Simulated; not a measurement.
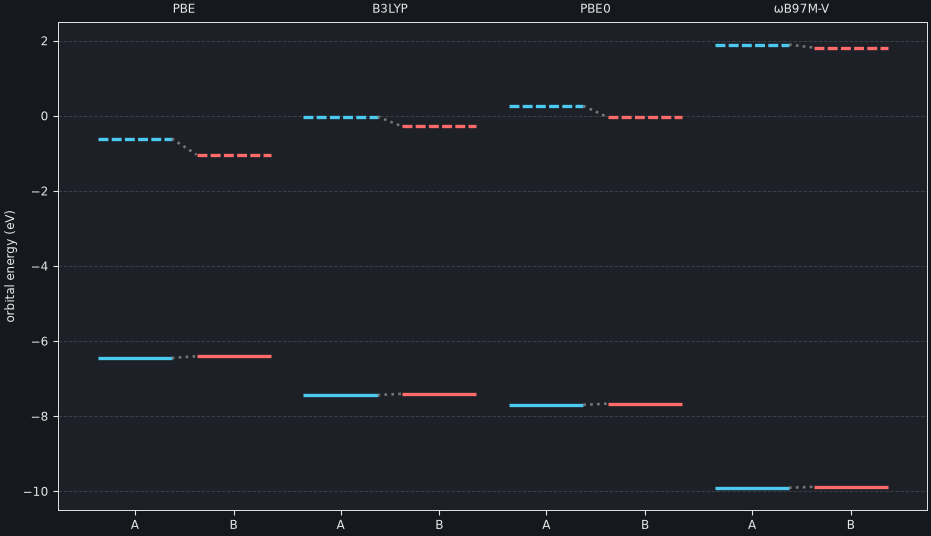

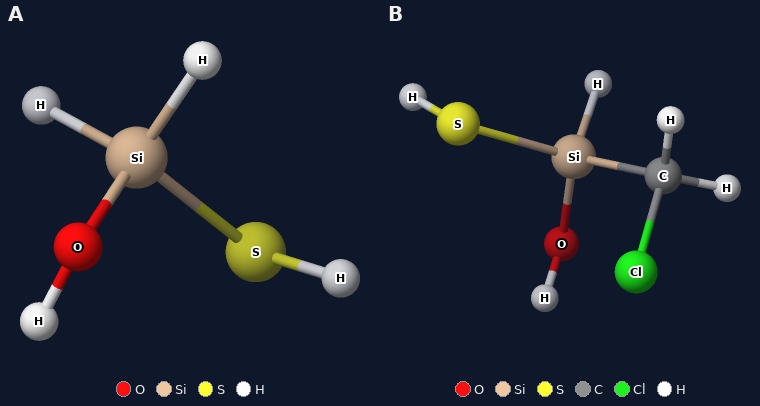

One change: A, SiH₄SO (SMILES O[SiH2]S), becomes B, CH₅ClOSSi (SMILES O[Si@@H](S)CCl). H on Si is replaced by CH₂Cl (bound through C). HOMO (solid) and LUMO (dashed) computed in def2-TZVPP at PBE0-D4/def2-TZVP geometries, both minima by their frequencies, gas phase. Empty levels above zero depend strongly on the basis.

### What does the change do to HOMO and LUMO?

PBE: the HOMO rises by 0.05 eV, the LUMO falls by 0.43 eV, and the separation goes from 5.84 to 5.37 eV. B3LYP: the HOMO rises by 0.03 eV, the LUMO falls by 0.26 eV, and the separation goes from 7.42 to 7.12 eV. PBE0: the HOMO rises by 0.03 eV, the LUMO falls by 0.30 eV, and the separation goes from 7.96 to 7.63 eV. ωB97M-V: the HOMO rises by 0.02 eV, the LUMO falls by 0.08 eV, and the separation goes from 11.80 to 11.70 eV.

### Do the functionals agree on the effect?

They agree on the direction for both levels; the HOMO shift lies between 0.02 and 0.05 eV and the LUMO shift between −0.43 and −0.08 eV, while the separations themselves differ by up to 6.3 eV between functionals.

Caveats: one conformer of each flexible molecule.
